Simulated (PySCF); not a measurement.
**Run report: Ni, atomic calculation**

- system: Ni, configuration 1s2 2s2 2p6 3s2 3p6 3d8 4s1 4p1, multiplicity 5.
- method: unrestricted PBE, Sapporo-DKH3-DZP-2012, spin-free X2C-1e, Gaussian nucleus (PySCF)

### Input
```python
from pyscf import gto, scf, dft, mp, cc
import basis_set_exchange as bse
mol = gto.M(atom="Ni 0 0 0", charge=0, spin=4, symmetry="D2h",
            basis=gto.basis.parse(bse.get_basis("Sapporo-DKH3-DZP-2012", elements=["Ni"], fmt="nwchem", header=False)),
            nucmod="G")
mf = dft.UKS(mol, xc="PBE").sfx2c1e()
mf.irrep_nelec = {'Ag': (6, 3), 'B1g': (1, 1), 'B2g': (1, 1), 'B3g': (1, 1), 'B1u': (2, 2), 'B2u': (3, 2), 'B3u': (2, 2)}
mf.kernel()
```

The script is an equivalent of what the driver set up; the driver started from orbitals of its own, so the log can be shorter than this script's would be, and it computed the properties (radii, ⟨L²⟩, response) afterwards. It held the occupations shell by shell, which the script's counts by irreducible representation don't always enforce.

Hardware: 1 thread of Arm Neoverse N1, 15 GiB of memory available, shared host.

Launched within a batch (the task file carries these settings):
```bash
OMP_NUM_THREADS=1 python <driver script> TASK.json OUT
```

### Output (extracts)
```
damping factor = 0
level_shift factor = 0
DIIS = <class 'pyscf.scf.diis.CDIIS'>
diis_start_cycle = 1
diis_space = 10
diis_damp = 0
SCF conv_tol = 1e-09
SCF conv_tol_grad = None
number electrons alpha = 16  beta = 12
XC functionals = PBE
    J. P. Perdew, K. Burke, and M. Ernzerhof.,  Phys. Rev. Lett. 77, 3865 (1996)
    J. P. Perdew, K. Burke, and M. Ernzerhof.,  Phys. Rev. Lett. 78, 1396 (1997)
    J. P. Perdew, K. Burke, and M. Ernzerhof.,  Phys. Rev. Lett. 77, 3865 (1996)
    J. P. Perdew, K. Burke, and M. Ernzerhof.,  Phys. Rev. Lett. 78, 1396 (1997)
cycle= 1 E= -1520.09995455731  delta_E= -0.00409  |g|= 0.277  |ddm|= 0.295
cycle= 2 E= -1520.06029939277  delta_E= 0.0397  |g|= 0.558  |ddm|= 0.38
cycle= 3 E= -1520.11407092488  delta_E= -0.0538  |g|= 0.014  |ddm|= 0.235
cycle= 4 E= -1520.11411879133  delta_E= -4.79e-05  |g|= 0.00155  |ddm|= 0.0127
cycle= 5 E= -1520.11411925862  delta_E= -4.67e-07  |g|= 2.23e-05  |ddm|= 0.000923
cycle= 6 E= -1520.11411925876  delta_E= -1.49e-10  |g|= 2.73e-06  |ddm|= 1.74e-05
converged SCF energy = -1520.11411925876  <S^2> = 6.0005289  2S+1 = 5.0002115
```

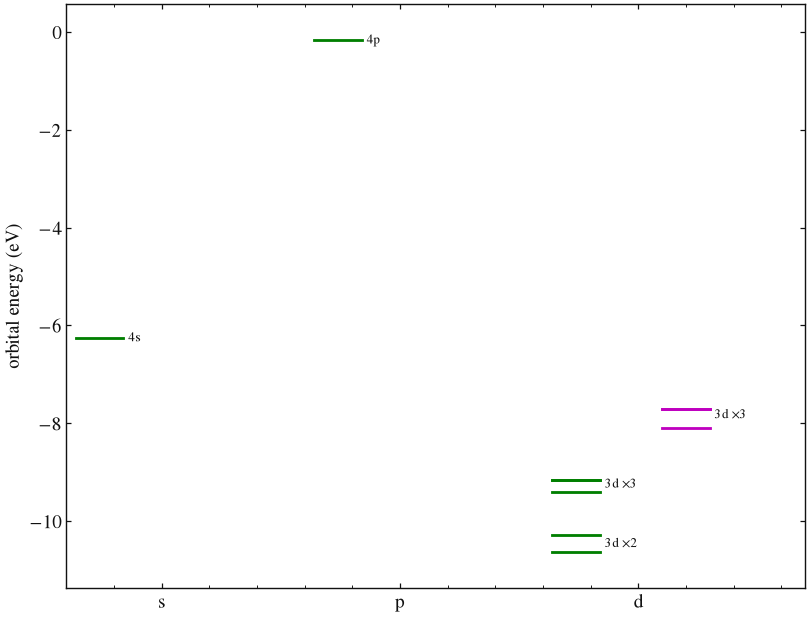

Figure 1. Orbital energies of the mean field, from the top down to −10.6 eV, by angular momentum, α spin at the left of each column and β at the right; ×n counts the orbitals under one label. Empty levels that the record names by l alone aren't drawn. The highest filled orbital is 4p α at −0.166 eV, the lowest empty one d β at −6.77 eV.

### Summary

- outcome: converged
- total energy: −1520.1141 hartree
- ⟨S²⟩: 6.001
- ⟨L²⟩: 14.01
- SCF iterations: 6
- wall time: 1 s

### Notes

This is not the ground configuration of the species. ⟨L²⟩ departs from that of the intended term, so the determinant mixes terms.
